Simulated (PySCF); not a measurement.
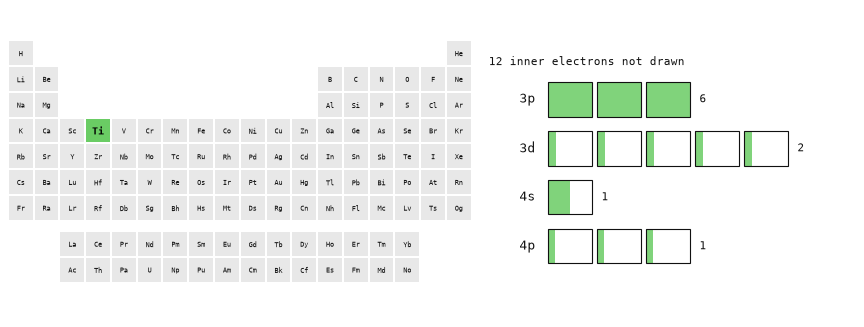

Left, the place of titanium in the periodic table; right, the outer shells of the nominal configuration: a box for each of the 2l + 1 orbitals, shaded by the share of the shell that is filled, with the electron count at the right.

Ti: atomic calculation

Ti, configuration 1s2 2s2 2p6 3s2 3p6 3d2 4s1 4p1, multiplicity 5. Computed at this level: unrestricted wB97M-V, aug-cc-pwCVTZ, non-relativistic, point nucleus (PySCF).

### The program's output (extracts)
```
damping factor = 0
level_shift factor = 0
DIIS = <class 'pyscf.scf.diis.CDIIS'>
diis_start_cycle = 1
diis_space = 10
diis_damp = 0
SCF conv_tol = 1e-09
SCF conv_tol_grad = None
number electrons alpha = 13  beta = 9
XC functionals = WB97M_V
    N. Mardirossian and M. Head-Gordon.,  J. Chem. Phys. 144, 214110 (2016)
NLC functional = WB97M_V
cycle= 1 E= -849.234274186636  delta_E= -0.00772  |g|= 0.0184  |ddm|= 1.76
cycle= 2 E= -849.234713874726  delta_E= -0.00044  |g|= 0.0069  |ddm|= 0.214
cycle= 3 E= -849.234884711661  delta_E= -0.000171  |g|= 0.0046  |ddm|= 0.0738
cycle= 4 E= -849.234971240831  delta_E= -8.65e-05  |g|= 0.00375  |ddm|= 0.0197
cycle= 5 E= -849.235094561718  delta_E= -0.000123  |g|= 0.00338  |ddm|= 0.0275
cycle= 6 E= -849.235496535015  delta_E= -0.000402  |g|= 0.00357  |ddm|= 0.129
cycle= 7 E= -849.235549988868  delta_E= -5.35e-05  |g|= 0.00225  |ddm|= 0.0415
cycle= 8 E= -849.235574937605  delta_E= -2.49e-05  |g|= 0.000393  |ddm|= 0.0453
cycle= 9 E= -849.235575797372  delta_E= -8.6e-07  |g|= 0.000464  |ddm|= 0.0106
cycle= 10 E= -849.235576040753  delta_E= -2.43e-07  |g|= 0.000214  |ddm|= 0.00323
cycle= 11 E= -849.235576146853  delta_E= -1.06e-07  |g|= 0.000232  |ddm|= 0.00285
cycle= 12 E= -849.235576405692  delta_E= -2.59e-07  |g|= 2.56e-05  |ddm|= 0.00323
cycle= 13 E= -849.235576417107  delta_E= -1.14e-08  |g|= 6.81e-06  |ddm|= 0.000942
cycle= 14 E= -849.235576417204  delta_E= -9.61e-11  |g|= 8.16e-07  |ddm|= 7.8e-05
converged SCF energy = -849.235576417204  <S^2> = 6.0005018  2S+1 = 5.0002007
```

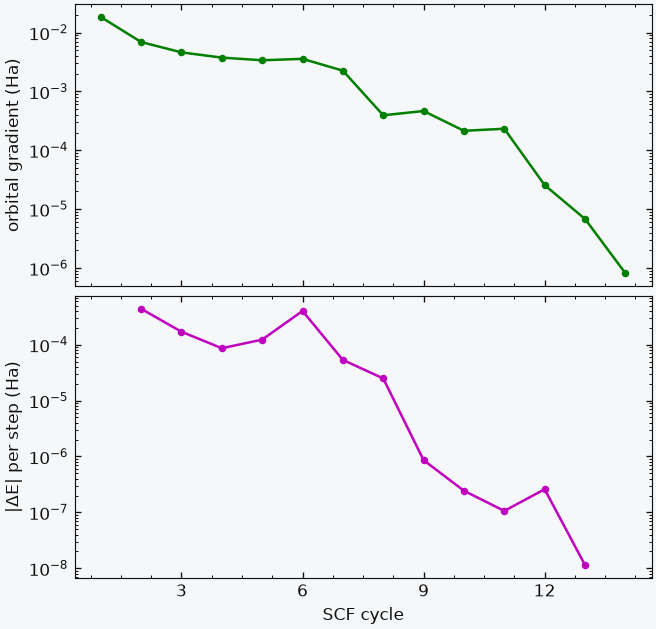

Convergence: orbital gradient and change of the energy from step to step (the smallest changes aren't drawn) against the SCF cycle. The residual falls almost steadily, with no more than small rises or pauses. It goes from 0.018 to 8.2×10⁻⁷ in 14 steps.

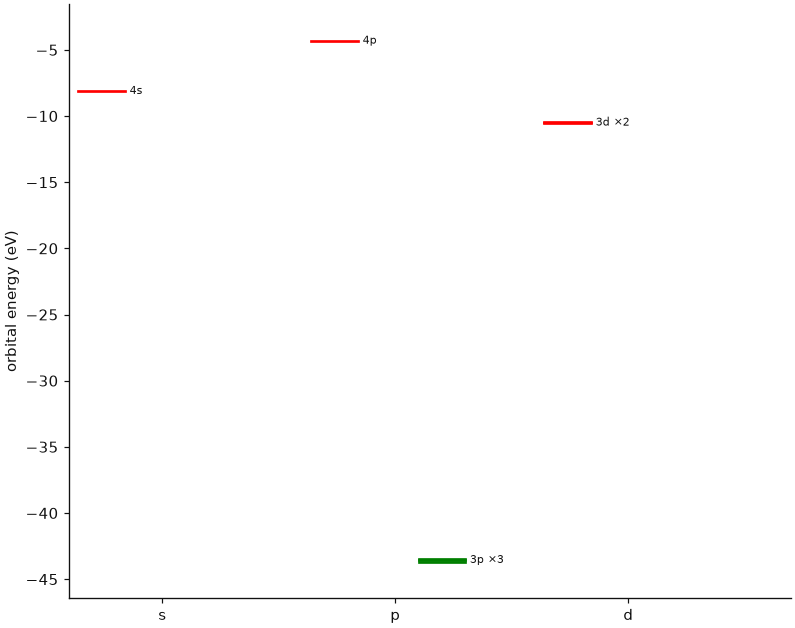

Orbital energies of the mean field, from the top down to −43.7 eV, by angular momentum, α spin at the left of each column and β at the right; ×n counts the orbitals under one label. The highest filled orbital is 4p α at −4.31 eV, the lowest empty one d α at −0.820 eV.

### The input
```python
from pyscf import gto, scf, dft, mp, cc
import basis_set_exchange as bse
mol = gto.M(atom="Ti 0 0 0", charge=0, spin=4, symmetry="D2h",
            basis=gto.basis.parse(bse.get_basis("aug-cc-pwCVTZ", elements=["Ti"], fmt="nwchem")))
mf = dft.UKS(mol, xc="WB97M_V")
mf.irrep_nelec = {'Ag': (5, 3), 'B1g': (1, 0), 'B1u': (2, 2), 'B2u': (3, 2), 'B3u': (2, 2)}
mf.kernel()
```

The script is an equivalent of what the driver set up; the driver started from orbitals of its own, so the log can be shorter than this script's would be, and it computed the properties (radii, ⟨L²⟩, response) afterwards. It held the occupations shell by shell, which the script's counts by irreducible representation don't always enforce.

### Results in brief

| quantity | value |
| --- | --- |
| outcome | converged |
| total energy | −849.235576 hartree |
| kinetic energy | 848.189034 hartree |
| ⟨S²⟩ | 6.001 |
| ⟨L²⟩ | 13.91 |
| SCF iterations | 14 |
| hardware | 1 CPU thread, shared host |
| CPU time | 24 s (integrals apart) |

### Notes

This is not the ground configuration of the species. ⟨L²⟩ departs from that of the intended term, so the determinant mixes terms.
